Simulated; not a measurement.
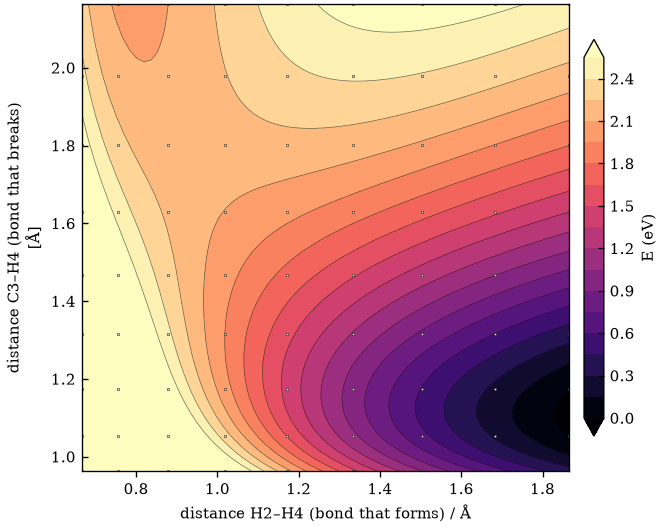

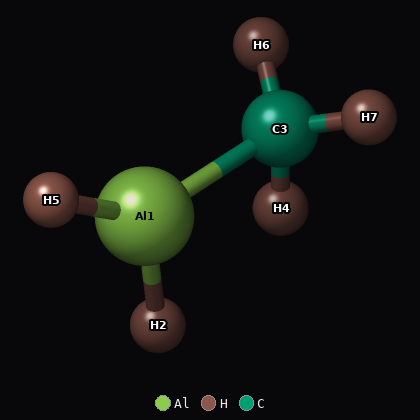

Energy landscape of the reacting system CH5Al. 
- Coordinates scanned: (1) distance H2–H4 (bond that forms); (2) distance C3–H4 (bond that breaks).
- Relaxed at each point: all other coordinates.
- The scan uses a 9 × 9 grid.
- Points are written as (first, second).
- All energies are given in eV relative to the lowest grid point.
- The reference is spin-restricted, so regions where a bond is pulled apart into radicals lie too high.
- The calculation used RKS r2SCAN-D4/def2-TZVP.

In the figure: filled contours, dots at the grid points, one colour for all values above the top of the scale. Between grid points the surface is interpolated. The second picture is the structure at the lowest point.

### Where are the wells?

The lowest grid point is at (1.866 Å, 1.052 Å). It lies at the edge of the scanned range, so the true minimum may lie outside. The highest grid point, (0.666 Å, 0.963 Å), lies 5.83 eV above the lowest. On the interpolated surface the lowest path from the side where the first distance is long, about (1.87 Å, 1.12 Å), to the side where the second distance is long, about (0.80 Å, 2.16 Å), has its top at about (0.94 Å, 1.78 Å), about 2.2 eV above the start and 0.11 eV above the end.

The input of one point:

```yaml
crystal:
  periodic: [false, false, false]
  atoms:
    - { symbol: Al, position_ang: [-0.947196, 0.428577, -0.206059] }
    - { symbol: H, position_ang: [-1.345198, -0.180461, 1.191112] }
    - { symbol: C, position_ang: [0.83521, -0.26576, -0.034396] }
    - { symbol: H, position_ang: [0.44984, -0.590903, 0.8889] }
    - { symbol: H, position_ang: [-1.821583, 1.2847, -1.216836] }
    - { symbol: H, position_ang: [1.146095, -1.090272, -0.677863] }
    - { symbol: H, position_ang: [1.682933, 0.41422, 0.055143] }
basis:
  gaussian: { orbitals: def2-TZVP }
hamiltonian:
  xc: r2scan
  dispersion: d4
output:
  forces: true
relax:
  f_tol: 0.02
  max_steps: 50
  escape_saddle: false
  constraints: [{ distance: [1, 3] }, { distance: [2, 3] }]
scf:
  lower_state_search: "off"
```

The whole map (81 points run) took 19 min on 1 thread of Intel(R) Xeon(R) Platinum 8259CL CPU @ 2.50GHz (Skylake/Cascade Lake), on a shared host.
